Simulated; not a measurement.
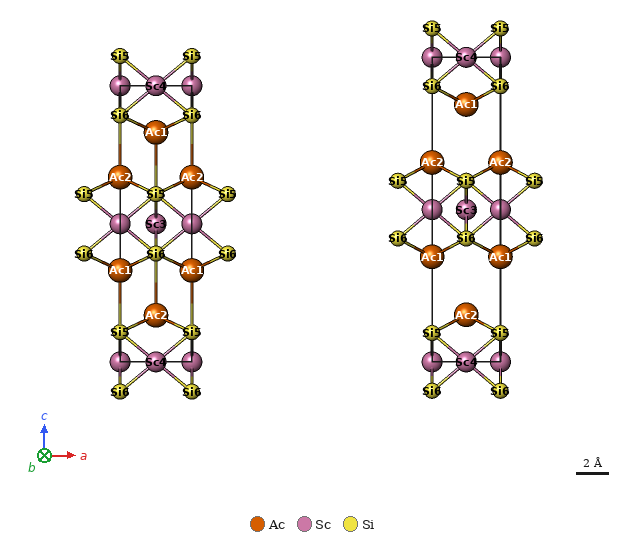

Two geometries of crystalline AcScSi (built on the LaScSi-type type) (coarse preliminary run), drawn at one scale. One is the start of a relaxation, the other its converged end. Style: ball-and-stick. Shown: the conventional cell (2 times the calculation's cell), along the b axis. Lengths and directions refer to the drawn axes.

These are results of an electronic-structure code, DFT PBE, scalar-relativistic, plane waves, PAW, not measurements. (plane-wave cutoff 600 eV; k-point mesh 6 × 6 × 6; occupations gaussian; smearing width 0.05 eV; no spin polarisation; cell relaxed at fixed volume; force threshold 0.04 eV/Å; at most 40 steps)

Which geometry has the lower energy?

Answer. The left one is the relaxed one. Case: volume 29.912 Å^3/atom. After 5 accepted moves (6 points after the start) the energy has fallen by 15.5 meV per atom. Largest force component: 0.31 eV/Å at the start, 0.028 eV/Å at the end. Pressure: 0.26 GPa at the start and −3.95 GPa at the end. The SCF was repeated once at an unchanged geometry on a basis and grid sized afresh for the cell, which shifted the energy by less than 0.05 meV per atom at most. The largest moves relative to the cell, 0.25 Å, are those of Ac1 and Ac2. Ac1 goes along −c. By element the largest moves are Ac 0.25 Å, Si 0.22 Å. Sc stays in place. The drawn cell changes at constant volume: a = b 4.319 → 4.536 Å (+5.0 %), c 19.244 → 17.449 Å (−9.3 %). Near-neighbour distances that change, for instance: Ac1–Si5 4.820 → 3.901 Å, Sc3–Sc4 3.054 → 3.207 Å, Sc3–Si5 2.826 → 2.944 Å, Ac1–Si6 3.265 → 3.381 Å. Among the angles between lasting bonds that change: Si6–Ac1–Si6 138.6° → 143.1°. The space group stays I4/mmm (No. 139).

The PBE fixed-volume relaxation behind this (6 atoms in its input) took 21 s of wall time on 8 threads (processor not recorded). Command: `dft run input.yaml --threads 8 --pin off --max-ram 12288MiB --backend cpu --events-out ev --progress --plain --runs-dir out`. The program was a development build.
